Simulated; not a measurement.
# BP (NiAs type): the structure under pressure, part 4 of 4

Aim: for BP (NiAs type), follow the structure under pressure.

DFT LDA, scalar-relativistic, plane waves, PAW.

### 5 Cell and atoms relaxed at 180 GPa

It takes the final geometry of step 4.

input.yaml reads:

```yaml
crystal:
  lattice:
    - [2.5938189591, 0.0, 0.0]
    - [-1.2969094795, 2.2463131114, 0.0]
    - [0.0, 0.0, 4.610825942]
  atoms:
    - { symbol: B, position: [0.0, 0.0, 0.0] }
    - { symbol: B, position: [0.0, 0.0, 0.5] }
    - { symbol: P, position: [0.3333333333, 0.6666666667, 0.25] }
    - { symbol: P, position: [0.6666666667, 0.3333333333, 0.75] }
scf:
  occupations: { method: gaussian, width: 0.1 }
output:
  forces: true
  stress: true
  eigenvalues: true
  write_density: true
  write_potential: true
  elf: true
  volumetric_format: npy
hamiltonian:
  xc: lda
basis:
  ecutwfc: 560
kpoints:
  mp_grid: { grid: [18, 18, 10] }
relax:
  f_tol: 0.003
  max_steps: 60
  cell: { stress_tol: 0.02, p_target: 180 }
```

On the command line:

```
dft run input.yaml --threads 1 --pin off --max-ram 2867MiB --backend cpu --events-out ev --progress --plain --runs-dir out
```

The program printed:

```text
[... 7 set-up lines as earlier in the session ...]
Crystal: 4 atoms, lattice volume = 26.865 Å³
Basis set: ecut = 560 eV, 785 PW (Γ)
Bands: 12, of which v1, the nominal top of the filled ones, is band 8 counted from 1 (7 counted from 0)
[... 1 set-up line as earlier in the session ...]
Space group: P63/mmc (ITA 194), of the structure as read, at distance tolerance 3.0e-5 Å
k-points: 222 of 3240
[... 10 set-up lines as earlier in the session ...]
SCF iter   1: F=—  HF=-1744.564019 eV  |F-HF|=—  |Δ(HF+E_count)|=         —  Δρ=2.24e-2  dr2=1.07e-1  ethr=1.77e-3  ⟨swp⟩=5.5  Hψ=17902  notcnv=0
preconditioner: auto → none  [metal: Δε(μ)=0.011 eV  Ē_g=12.592 eV  σ=0.100 eV  W_gap=0.06  n_scr=2 (ndim 8)  ℏωp=28.7 eV  f_vac=0.000  D(μ)=0.93/eV (n_scr^D=2)  sad-step TF]
SCF iter   2: F=—  HF=-1744.535785 eV  |F-HF|=—  |Δ(HF+E_count)|=   2.82e-2  Δρ=1.31e-2  dr2=3.80e-2  ethr=6.71e-4  ⟨swp⟩=1.2  Hψ=4495  notcnv=0
SCF iter   3: F=—  HF=-1744.520903 eV  |F-HF|=—  |Δ(HF+E_count)|=   1.49e-2  Δρ=5.59e-4  dr2=3.90e-5  ethr=2.38e-4  ⟨swp⟩=2.8  Hψ=4929  notcnv=0
SCF iter   4: F=—  HF=-1744.520897 eV  |F-HF|=—  |Δ(HF+E_count)|=   6.09e-6  Δρ=1.30e-4  dr2=4.41e-6  ethr=2.44e-7  ⟨swp⟩=2.0  Hψ=4276  notcnv=0
iter 5 did not close the SCF: its close was put off for the readings that it lacked (scf_convergence_deferred on its scf_iter line)
SCF iter   5: F=-1744.520895 eV  HF=-1744.520895 eV  |F-HF|=1.86e-8  |Δ(HF+E_count)|=   1.85e-6  Δρ=1.59e-5  dr2=3.43e-8  ethr=2.76e-8  ⟨swp⟩=2.2  Hψ=4173  notcnv=0
SCF iter   6: F=-1744.520895 eV  HF=-1744.520895 eV  |F-HF|=2.05e-10  |Δ(HF+E_count)|=   7.04e-9  Δρ=1.20e-6  dr2=3.00e-10  ethr=2.15e-10  ⟨swp⟩=6.1  Hψ=16616  notcnv=0
the search or the solves at the SCF's close seem to have found levels that the self-consistency loop had missed (the run counts 1). By its estimate they hold under 1e-12 electrons; where the run keeps them, the occupations were computed again with them
SCF 1 converged in 6 iterations: F = -1744.520895 eV  dr2 = 3.00e-10
relax step   1: F+E_penalty+E_count = -1744.52089481 eV  Δ(F+E_penalty+E_count) = +0.000e0 eV  max|allowed force component| = 3.608e-16 eV/Å  Δτ_max = 0.0000 Å  P = +140.005 GPa  Ω = 26.865 Å³  (6 SCF iters, dr2 threshold 1.00e-7 eV, accepted)
Crystal: 4 atoms, lattice volume = 25.884 Å³
Basis set: ecut = 560 eV, 761 PW (Γ)
[... 2 set-up lines as earlier in the session ...]
iter 1 solved again at ethr=9.59e-5 eV; its pass at ethr=3.10e-3 eV (dr2=1.53e-2 eV) is discarded
SCF iter   1: F=—  HF=-1743.597183 eV  |F-HF|=—  |Δ(HF+E_count)|=         —  Δρ=7.69e-3  dr2=1.53e-2  ethr=9.59e-5  ⟨swp⟩=1.0  Hψ=19601  notcnv=0
preconditioner: auto → none  [metal: Δε(μ)=0.008 eV  Ē_g=12.899 eV  σ=0.100 eV  W_gap=0.05  n_scr=2 (ndim 8)  ℏωp=29.2 eV  f_vac=0.000  D(μ)=0.92/eV (n_scr^D=2)]
SCF iter   2: F=—  HF=-1743.591419 eV  |F-HF|=—  |Δ(HF+E_count)|=   5.76e-3  Δρ=2.21e-3  dr2=1.06e-3  ethr=9.57e-5  ⟨swp⟩=2.4  Hψ=4432  notcnv=0
SCF iter   3: F=—  HF=-1743.590925 eV  |F-HF|=—  |Δ(HF+E_count)|=   4.94e-4  Δρ=3.47e-4  dr2=1.03e-5  ethr=6.60e-6  ⟨swp⟩=2.6  Hψ=4416  notcnv=0
SCF iter   4: F=—  HF=-1743.590916 eV  |F-HF|=—  |Δ(HF+E_count)|=   9.17e-6  Δρ=2.26e-5  dr2=6.07e-8  ethr=6.43e-8  ⟨swp⟩=2.1  Hψ=4108  notcnv=0
iter 5 did not close the SCF: its close was put off for the readings that it lacked (scf_convergence_deferred on its scf_iter line)
SCF iter   5: F=-1743.590916 eV  HF=-1743.590916 eV  |F-HF|=2.52e-10  |Δ(HF+E_count)|=   1.19e-8  Δρ=2.18e-6  dr2=5.99e-10  ethr=3.80e-10  ⟨swp⟩=2.3  Hψ=4319  notcnv=0
SCF iter   6: F=-1743.590916 eV  HF=-1743.590916 eV  |F-HF|=6.82e-12  |Δ(HF+E_count)|=  1.93e-10  Δρ=3.96e-7  dr2=1.52e-11  ethr=3.74e-12  ⟨swp⟩=4.3  Hψ=13461  notcnv=0
the search or the solves at the SCF's close seem to have found levels that the self-consistency loop had missed (the run counts 1). By its estimate they hold under 1e-12 electrons; where the run keeps them, the occupations were computed again with them
SCF 2 converged in 6 iterations: F = -1743.590916 eV  dr2 = 1.52e-11
relax step   2: F+E_penalty+E_count = -1743.59091566 eV  Δ(F+E_penalty+E_count) = +9.300e-1 eV  max|allowed force component| = 6.846e-16 eV/Å  Δτ_max = 0.0000 Å  P = +164.232 GPa  Ω = 25.884 Å³  energy of the carried Pulay correction = +1.915e-4 eV  (6 SCF iters, dr2 threshold 4.00e-7 eV, accepted)
Crystal: 4 atoms, lattice volume = 25.284 Å³
Basis set: ecut = 560 eV, 737 PW (Γ)
iter 1 solved again at ethr=3.81e-5 eV; its pass at ethr=3.10e-3 eV (dr2=6.10e-3 eV) is discarded
SCF iter   1: F=—  HF=-1742.948432 eV  |F-HF|=—  |Δ(HF+E_count)|=         —  Δρ=5.02e-3  dr2=6.26e-3  ethr=3.81e-5  ⟨swp⟩=1.0  Hψ=17667  notcnv=0
preconditioner: auto → none  [metal: Δε(μ)=0.014 eV  Ē_g=13.092 eV  σ=0.100 eV  W_gap=0.08  n_scr=2 (ndim 8)  ℏωp=29.5 eV  f_vac=0.000  D(μ)=0.93/eV (n_scr^D=2)]
SCF iter   2: F=—  HF=-1742.946035 eV  |F-HF|=—  |Δ(HF+E_count)|=   2.40e-3  Δρ=1.46e-3  dr2=4.46e-4  ethr=3.81e-5  ⟨swp⟩=2.5  Hψ=4435  notcnv=0
SCF iter   3: F=—  HF=-1742.945823 eV  |F-HF|=—  |Δ(HF+E_count)|=   2.12e-4  Δρ=2.26e-4  dr2=4.17e-6  ethr=2.79e-6  ⟨swp⟩=2.7  Hψ=4461  notcnv=0
SCF iter   4: F=—  HF=-1742.945819 eV  |F-HF|=—  |Δ(HF+E_count)|=   3.69e-6  Δρ=1.33e-5  dr2=2.07e-8  ethr=2.60e-8  ⟨swp⟩=2.1  Hψ=4061  notcnv=0
iter 5 did not close the SCF: its close was put off for the readings that it lacked (scf_convergence_deferred on its scf_iter line)
SCF iter   5: F=-1742.945819 eV  HF=-1742.945819 eV  |F-HF|=1.30e-10  |Δ(HF+E_count)|=   3.80e-9  Δρ=1.56e-6  dr2=3.05e-10  ethr=1.30e-10  ⟨swp⟩=2.3  Hψ=4343  notcnv=0
SCF iter   6: F=-1742.945819 eV  HF=-1742.945819 eV  |F-HF|=4.55e-12  |Δ(HF+E_count)|=  6.68e-11  Δρ=2.73e-7  dr2=7.86e-12  ethr=1.91e-12  ⟨swp⟩=4.1  Hψ=12782  notcnv=0
SCF 3 converged in 6 iterations: F = -1742.945819 eV  dr2 = 7.86e-12
relax step   3: F+E_penalty+E_count = -1742.94581899 eV  Δ(F+E_penalty+E_count) = +6.451e-1 eV  max|allowed force component| = 2.220e-16 eV/Å  Δτ_max = 0.0000 Å  P = +180.879 GPa  Ω = 25.284 Å³  energy of the carried Pulay correction = +3.121e-4 eV  (6 SCF iters, dr2 threshold 4.00e-7 eV, accepted)
Crystal: 4 atoms, lattice volume = 25.316 Å³
iter 1 solved again at ethr=7.16e-8 eV; its pass at ethr=3.10e-3 eV (dr2=1.15e-5 eV) is discarded
SCF iter   1: F=—  HF=-1742.982146 eV  |F-HF|=—  |Δ(HF+E_count)|=         —  Δρ=2.30e-4  dr2=1.20e-5  ethr=7.16e-8  ⟨swp⟩=2.4  Hψ=19026  notcnv=0
preconditioner: auto → none  [metal: Δε(μ)=0.005 eV  Ē_g=13.081 eV  σ=0.100 eV  W_gap=0.03  n_scr=2 (ndim 8)  ℏωp=29.5 eV  f_vac=0.000  D(μ)=0.92/eV (n_scr^D=2)]
SCF iter   2: F=—  HF=-1742.982141 eV  |F-HF|=—  |Δ(HF+E_count)|=   4.63e-6  Δρ=7.40e-5  dr2=9.13e-7  ethr=7.16e-8  ⟨swp⟩=2.5  Hψ=4430  notcnv=0
iter 3 did not close the SCF: its close was put off for the readings that it lacked (scf_convergence_deferred on its scf_iter line)
SCF iter   3: F=-1742.982141 eV  HF=-1742.982141 eV  |F-HF|=9.74e-9  |Δ(HF+E_count)|=   4.39e-7  Δρ=1.36e-5  dr2=1.37e-8  ethr=5.70e-9  ⟨swp⟩=2.7  Hψ=4408  notcnv=0
iter 4 did not close the SCF: its close was put off for the readings that it lacked (scf_convergence_deferred on its scf_iter line)
SCF iter   4: F=-1742.982141 eV  HF=-1742.982141 eV  |F-HF|=1.91e-11  |Δ(HF+E_count)|=   8.95e-9  Δρ=5.69e-7  dr2=4.57e-11  ethr=8.59e-11  ⟨swp⟩=1.4  Hψ=2932  notcnv=0
iter 5 did not close the SCF: its close was put off for the readings that it lacked (scf_convergence_deferred on its scf_iter line)
SCF iter   5: F=-1742.982141 eV  HF=-1742.982141 eV  |F-HF|=4.55e-13  |Δ(HF+E_count)|=  6.82e-13  Δρ=7.86e-8  dr2=5.91e-13  ethr=1.00e-12  ⟨swp⟩=2.1  Hψ=4150  notcnv=0
SCF iter   6: F=-1742.982141 eV  HF=-1742.982141 eV  |F-HF|=4.55e-13  |Δ(HF+E_count)|=  2.27e-13  Δρ=1.23e-8  dr2=1.68e-14  ethr=1.00e-12  ⟨swp⟩=3.2  Hψ=9804  notcnv=0
SCF 4 converged in 6 iterations: F = -1742.982141 eV  dr2 = 1.68e-14
relax step   4: F+E_penalty+E_count = -1742.98214086 eV  Δ(F+E_penalty+E_count) = -3.632e-2 eV  max|allowed force component| = 3.146e-16 eV/Å  Δτ_max = 0.0000 Å  P = +179.951 GPa  Ω = 25.316 Å³  energy of the carried Pulay correction = +3.056e-4 eV  (6 SCF iters, dr2 threshold 4.00e-7 eV, accepted)
Crystal: 4 atoms, lattice volume = 25.315 Å³
iter 1 solved again at ethr=1.36e-7 eV; its pass at ethr=3.10e-3 eV (dr2=2.17e-5 eV) is discarded
SCF iter   1: F=—  HF=-1742.980750 eV  |F-HF|=—  |Δ(HF+E_count)|=         —  Δρ=3.35e-4  dr2=2.08e-5  ethr=1.36e-7  ⟨swp⟩=2.6  Hψ=18744  notcnv=0
preconditioner: auto → none  [metal: Δε(μ)=0.031 eV  Ē_g=13.083 eV  σ=0.100 eV  W_gap=0.17  n_scr=2 (ndim 8)  ℏωp=29.5 eV  f_vac=0.000  D(μ)=0.89/eV (n_scr^D=2)]
SCF iter   2: F=—  HF=-1742.980744 eV  |F-HF|=—  |Δ(HF+E_count)|=   6.28e-6  Δρ=1.31e-4  dr2=2.25e-6  ethr=1.30e-7  ⟨swp⟩=2.0  Hψ=4276  notcnv=0
iter 3 did not close the SCF: its close was put off for the readings that it lacked (scf_convergence_deferred on its scf_iter line)
SCF iter   3: F=-1742.980743 eV  HF=-1742.980743 eV  |F-HF|=2.80e-9  |Δ(HF+E_count)|=   5.72e-7  Δρ=2.25e-5  dr2=4.00e-8  ethr=1.41e-8  ⟨swp⟩=2.0  Hψ=4357  notcnv=0
iter 4 did not close the SCF: its close was put off for the readings that it lacked (scf_convergence_deferred on its scf_iter line)
SCF iter   4: F=-1742.980743 eV  HF=-1742.980743 eV  |F-HF|=1.86e-11  |Δ(HF+E_count)|=   2.31e-9  Δρ=1.41e-6  dr2=1.70e-10  ethr=2.50e-10  ⟨swp⟩=1.0  Hψ=2665  notcnv=0
iter 5 did not close the SCF: its close was put off for the readings that it lacked (scf_convergence_deferred on its scf_iter line)
SCF iter   5: F=-1742.980743 eV  HF=-1742.980743 eV  |F-HF|=4.55e-13  |Δ(HF+E_count)|=  4.55e-13  Δρ=8.79e-8  dr2=6.73e-13  ethr=1.06e-12  ⟨swp⟩=2.6  Hψ=4424  notcnv=0
SCF iter   6: F=-1742.980743 eV  HF=-1742.980743 eV  |F-HF|=0.00e0  |Δ(HF+E_count)|=  4.55e-13  Δρ=1.14e-8  dr2=1.17e-14  ethr=1.00e-12  ⟨swp⟩=3.2  Hψ=9830  notcnv=0
SCF 5 converged in 6 iterations: F = -1742.980743 eV  dr2 = 1.17e-14
relax step   5: F+E_penalty+E_count = -1742.98074307 eV  Δ(F+E_penalty+E_count) = +1.398e-3 eV  max|allowed force component| = 2.128e-16 eV/Å  Δτ_max = 0.0000 Å  P = +180.003 GPa  Ω = 25.315 Å³  energy of the carried Pulay correction = +3.062e-4 eV  (6 SCF iters, dr2 threshold 4.00e-7 eV, accepted)
iter 1 solved again at ethr=2.77e-9 eV; its pass at ethr=3.10e-3 eV (dr2=4.43e-7 eV) is discarded
SCF iter   1: F=—  HF=-1742.980797 eV  |F-HF|=—  |Δ(HF+E_count)|=         —  Δρ=4.79e-5  dr2=4.24e-7  ethr=2.77e-9  ⟨swp⟩=2.6  Hψ=18783  notcnv=0
preconditioner: auto → none  [metal: Δε(μ)=0.032 eV  Ē_g=13.083 eV  σ=0.100 eV  W_gap=0.18  n_scr=2 (ndim 8)  ℏωp=29.5 eV  f_vac=0.000  D(μ)=0.90/eV (n_scr^D=2)]
SCF iter   2: F=—  HF=-1742.980797 eV  |F-HF|=—  |Δ(HF+E_count)|=   1.27e-7  Δρ=1.88e-5  dr2=4.63e-8  ethr=2.65e-9  ⟨swp⟩=2.0  Hψ=4287  notcnv=0
iter 3 did not close the SCF: its close was put off for the readings that it lacked (scf_convergence_deferred on its scf_iter line)
SCF iter   3: F=-1742.980797 eV  HF=-1742.980797 eV  |F-HF|=5.34e-11  |Δ(HF+E_count)|=   1.16e-8  Δρ=3.21e-6  dr2=8.16e-10  ethr=2.89e-10  ⟨swp⟩=2.0  Hψ=4359  notcnv=0
iter 4 did not close the SCF: its close was put off for the readings that it lacked (scf_convergence_deferred on its scf_iter line)
SCF iter   4: F=-1742.980797 eV  HF=-1742.980797 eV  |F-HF|=2.27e-13  |Δ(HF+E_count)|=  4.34e-11  Δρ=2.06e-7  dr2=3.56e-12  ethr=5.10e-12  ⟨swp⟩=1.0  Hψ=2666  notcnv=0
iter 5 did not close the SCF: its close was put off for the readings that it lacked (scf_convergence_deferred on its scf_iter line)
SCF iter   5: F=-1742.980797 eV  HF=-1742.980797 eV  |F-HF|=1.82e-12  |Δ(HF+E_count)|=  2.27e-13  Δρ=1.18e-8  dr2=1.25e-14  ethr=1.00e-12  ⟨swp⟩=1.0  Hψ=2664  notcnv=0
iter 6 did not close the SCF: its close was put off for the readings that it lacked (scf_convergence_deferred on its scf_iter line)
SCF iter   6: F=-1742.980797 eV  HF=-1742.980797 eV  |F-HF|=0.00e0  |Δ(HF+E_count)|=    0.00e0  Δρ=2.78e-9  dr2=1.06e-15  ethr=1.00e-12  ⟨swp⟩=1.0  Hψ=2664  notcnv=0
SCF iter   7: F=-1742.980797 eV  HF=-1742.980797 eV  |F-HF|=6.82e-13  |Δ(HF+E_count)|=  2.27e-13  Δρ=2.73e-10  dr2=9.46e-18  ethr=1.00e-12  ⟨swp⟩=2.6  Hψ=8239  notcnv=0
SCF 6 converged in 7 iterations: F = -1742.980797 eV  dr2 = 9.46e-18
relax step   6: F+E_penalty+E_count = -1742.98079703 eV  Δ(F+E_penalty+E_count) = -5.396e-5 eV  max|allowed force component| = 2.961e-16 eV/Å  Δτ_max = 0.0000 Å  P = +180.000 GPa  Ω = 25.315 Å³  energy of the carried Pulay correction = +3.061e-4 eV  (7 SCF iters, accepted)
[... 1 set-up line as earlier in the session ...]
iter 1 solved again at ethr=8.54e-8 eV; its pass at ethr=3.10e-3 eV (dr2=1.37e-5 eV) is discarded
SCF iter   1: F=—  HF=-1742.980478 eV  |F-HF|=—  |Δ(HF+E_count)|=         —  Δρ=5.57e-5  dr2=5.70e-8  ethr=8.54e-8  ⟨swp⟩=3.1  Hψ=26288  notcnv=0
SCF iter   2: F=—  HF=-1742.980479 eV  |F-HF|=—  |Δ(HF+E_count)|=   5.92e-7  Δρ=2.81e-5  dr2=1.45e-8  ethr=3.56e-10  ⟨swp⟩=1.4  Hψ=2908  notcnv=0
SCF iter   3: F=—  HF=-1742.980479 eV  |F-HF|=—  |Δ(HF+E_count)|=   4.57e-8  Δρ=2.21e-7  dr2=8.58e-12  ethr=9.06e-11  ⟨swp⟩=1.9  Hψ=4050  notcnv=0
iter 4 did not close the SCF: its close was put off for the readings that it lacked (scf_convergence_deferred on its scf_iter line)
SCF iter   4: F=-1742.980479 eV  HF=-1742.980479 eV  |F-HF|=4.55e-13  |Δ(HF+E_count)|=  3.64e-12  Δρ=2.96e-8  dr2=1.67e-13  ethr=1.00e-12  ⟨swp⟩=1.0  Hψ=2690  notcnv=0
iter 5 did not close the SCF: its close was put off for the readings that it lacked (scf_convergence_deferred on its scf_iter line)
SCF iter   5: F=-1742.980479 eV  HF=-1742.980479 eV  |F-HF|=0.00e0  |Δ(HF+E_count)|=  4.55e-13  Δρ=6.64e-9  dr2=8.92e-15  ethr=1.00e-12  ⟨swp⟩=1.0  Hψ=2664  notcnv=0
iter 6 did not close the SCF: its close was put off for the readings that it lacked (scf_convergence_deferred on its scf_iter line)
SCF iter   6: F=-1742.980479 eV  HF=-1742.980479 eV  |F-HF|=2.27e-13  |Δ(HF+E_count)|=  2.27e-13  Δρ=9.10e-10  dr2=7.33e-17  ethr=1.00e-12  ⟨swp⟩=1.0  Hψ=2664  notcnv=0
iter 7 did not close the SCF: its close was put off for the readings that it lacked (scf_convergence_deferred on its scf_iter line)
SCF iter   7: F=-1742.980479 eV  HF=-1742.980479 eV  |F-HF|=6.82e-13  |Δ(HF+E_count)|=  4.55e-13  Δρ=4.26e-10  dr2=3.83e-17  ethr=1.00e-12  ⟨swp⟩=1.0  Hψ=2664  notcnv=0
SCF iter   8: F=-1742.980479 eV  HF=-1742.980479 eV  |F-HF|=2.27e-13  |Δ(HF+E_count)|=  2.27e-13  Δρ=1.57e-10  dr2=5.38e-18  ethr=1.00e-12  ⟨swp⟩=1.8  Hψ=6847  notcnv=0
SCF 7 converged in 8 iterations: F = -1742.980479 eV  dr2 = 5.38e-18
relax step   7: F+E_penalty+E_count = -1742.98047906 eV  Δ(F+E_penalty+E_count) = +3.180e-4 eV  max|allowed force component| = 6.291e-16 eV/Å  Δτ_max = 0.0000 Å  P = +180.002 GPa  Ω = 25.315 Å³  stress off target by 4.32e-3 GPa  SCF on the basis re-selected at this cell (its energy is not comparable with the rows above)  (8 SCF iters)
basis re-selected at this cell: Δ(F+E_penalty+E_count) = +3.180e-4 eV, ΔP = +0.002 GPa vs the last step (what re-selecting the basis moved, of the pressure what is left beyond the Pulay correction that the steps carried, after the strain that the cell walked since its last selection, with what the two solves' SCF thresholds leave and, on support functions, any second-order correction that the steps lacked; it is no measure of the basis error at this ecutwfc). The dense FFT grid was sized anew with the basis: this SCF ran on 20×20×36 points, the steps before it on 24×24×36, so part of this shift can come from that change (see relax.cell in the input reference). This SCF's stress stands 4.32e-3 GPa from its target on what of the cell is left free (relax.cell.stress_tol is 2.00e-2 GPa) and its largest allowed force component is 6.29e-16 eV/Å (relax.f_tol is 3.00e-3 eV/Å): within both
SCF converged after 8 iterations
Free energy (F): -1742.980479 eV
Harris-Foulkes:  -1742.980479 eV  (|F-HF|=2.27e-13)
Internal energy: -1742.976003 eV  (E = F + TS)
E sigma→0 (E₀):  -1742.978241 eV
Entropy (-TS):   -0.004476 eV (-1.119 meV/atom)
Fermi energy:    20.191430 eV
--- Per-component energies (eV) ---
  E_band       = 180.820391
  E_kinetic    = 302.364471
  E_local      = 15.892644  (includes V_loc(G=0)·N_el)
  E_nonlocal   = 101.571217
  E_hartree    = 6.004532
  E_xc         = -208.370017
  E_vxc        = -226.221225  (∫ρ·V_xc dr)
  E_paw        = -1227.687202  (= ΣΔE_a)
  E_vpaw       = -24.795777  (= ΣTr[D̂ρ^β])
  E_aug_tail   = -0.000004  (compensation charges beyond the density's cutoff)
  E_ewald      = -733.078016
  E_core_change = 0.326372  (= ΣΔE_core)
  E_smearing   = -0.004476  (= −TS)
  E_closure    = -0.000000  (closes the sum)
  Σ components = -1742.980479   (vs F -1742.980479, Δ=0.00e0)
--- Forces (eV/Å), atoms counted from 1 ---
  atom   1  B     -0.00000000    -0.00000000     0.00000000
  atom   2  B     -0.00000000     0.00000000     0.00000000
  atom   3  P     -0.00000000     0.00000000     0.00000000
  atom   4  P      0.00000000    -0.00000000     0.00000000
  max |Σ_I F_I| component: 2.59e-31 eV/Å
--- Stress (GPa, compression-positive) ---
      180.004324      -0.000000       0.000000
       -0.000000     180.004324       0.000000
        0.000000       0.000000     179.997499
  P = ⅓ Tr σ = 180.0020 GPa (1800.020 kbar)
--- Band table (eV; the first three rows and the last of 222) ---
  k-point 0: bands = ["-2.2276", "3.0118", "5.1418", "19.1691", "19.6012", "19.6012", "24.1380", "24.1380", "24.2781", "24.2781", "25.3170", "29.5876"]
  k-point 1: bands = ["-2.1654", "2.5076", "5.7608", "18.4843", "19.6628", "19.6628", "23.7369", "23.7369", "24.5232", "24.5232", "26.0053", "29.1502"]
  k-point 2: bands = ["-1.9788", "1.6292", "6.9830", "16.9734", "19.8468", "19.8468", "23.1075", "23.1075", "24.7979", "24.7979", "27.4813", "28.3365"]
  k-point 221: bands = ["7.8497", "7.8497", "7.8847", "7.8847", "8.5424", "8.5424", "19.5894", "19.5894", "20.1451", "20.1451", "23.1605", "23.1605"]
--- Relaxed structure (6 steps of the walk, 6 accepted, 1 SCFs on fresh bases) ---
  F+E_penalty+E_count = -1742.98047906 eV   max|allowed force component| = 6.291e-16 eV/Å   (the final SCF, on the basis selected at the relaxed cell)
  cell:  # Å, volume = 25.3152 Å³
    - [2.540124022488359, -2.8269913606874965e-11, 0.0]
    - [-1.270062011219697, 2.1998119322521688, 0.0]
    - [0.0, 0.0, 4.530448103525593]
  atoms:
    - { symbol: B, position: [7.94298364119439e-35, -8.875158181831063e-35, 1.3596920125044125e-37] }
    - { symbol: B, position: [3.928394001160615e-35, -1.1688415869740705e-34, 0.5000000000000001] }
    - { symbol: P, position: [0.33333333333333337, 0.6666666666666667, 0.25000000000000006] }
    - { symbol: P, position: [0.6666666666666667, 0.3333333333333333, 0.75] }
```

Run time: 52 s. Hardware: 1 thread of Intel Xeon at 2.30GHz, shared host; peak memory 0.46 GiB.

The steps of the relaxation:

```
step  energy from step 1 (eV/cell)  largest force component (eV/Å)  pressure (GPa)  volume (Å³)
   1                        0.0000                          0.0000          140.01        26.87
   2                        0.9300                          0.0000          164.23        25.88
   3                        1.5751                          0.0000          180.88        25.28
   4                        1.5388                          0.0000          179.95        25.32
   5                        1.5402                          0.0000          180.00        25.32
   6                        1.5401                          0.0000          180.00        25.32
   7                        1.5404                          0.0000          180.00        25.32
```

Step 1 is the start. Step 7 repeats the geometry before it on a plane-wave basis chosen anew for that cell, so its energy need not be comparable with the rows above.

«Before» is this run's own start.

|  | before | after | change |
| --- | --- | --- | --- |
| a (Å) | 2.594 | 2.540 | -2.1 % |
| b (Å) | 2.594 | 2.540 | -2.1 % |
| c (Å) | 4.611 | 4.530 | -1.7 % |
| volume (Å³/atom) | 6.72 | 6.33 | -5.8 % |
| shortest distance (Å) | 1.890 | 1.853 | -1.9 % |
| space group (0.01 Å) | P6_3/mmc | P6_3/mmc | same |

Forces and stress were held to the start's 24 operations: a distortion of lower symmetry was not tested.

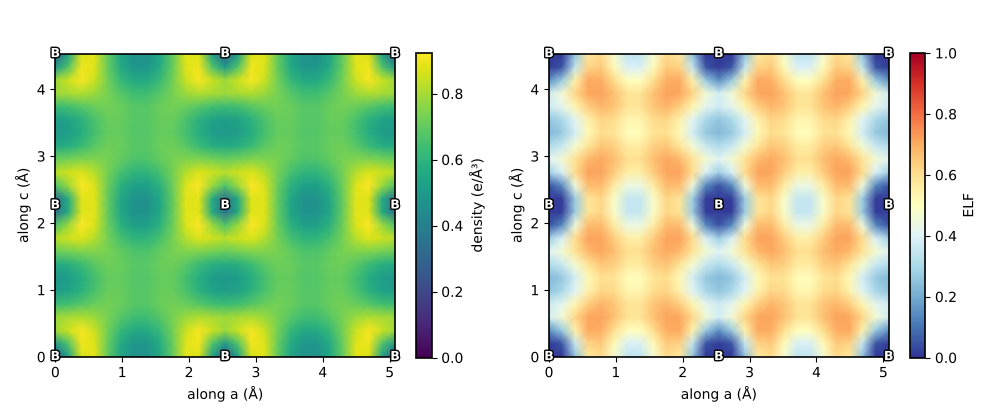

Density (left) and ELF (right) in a lattice plane of the grid's cell (edges 2.54 and 4.53 Å, at 1.000 of the third edge), which holds B. Only atoms in the plane are labelled. Both are smooth fields of the valence electrons: close to the nuclei they are not physical.

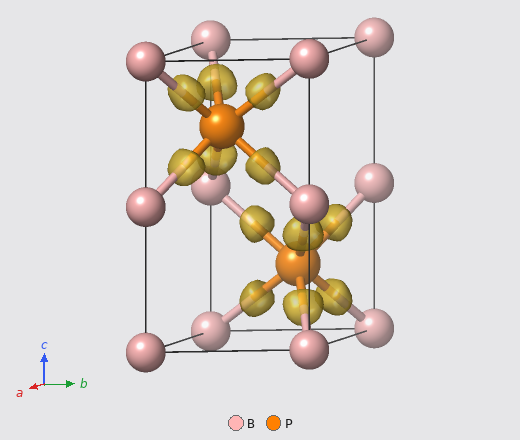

Surface of ELF = 0.77, drawn in one cell.

Maxima of ELF outside the ion cores: 0.84 on the P–B line, 0.8 Å from P.

### 6 Results

This closing draws on all 4 parts.

| step | volume (Å³/atom) | pressure (GPa) | energy above the lowest (meV/atom) | gap on the mesh (eV) | time |
| --- | --- | --- | --- | --- | --- |
| 2 | 7.92 | 60.0 | 0.0 | 0.00 | 2 min |
| 3 | 7.22 | 100.0 | 344.2 | 0.00 | 79 s |
| 4 | 6.72 | 140.0 | 719.3 | 0.00 | 58 s |
| 5 | 6.33 | 180.0 | 1104.4 | 0.00 | 52 s |

**Reading.** From 60 to 180 GPa the volume falls by 20.1 %; both ends are metals on the mesh. The space group stays P6_3/mmc, which the runs' symmetry holds.
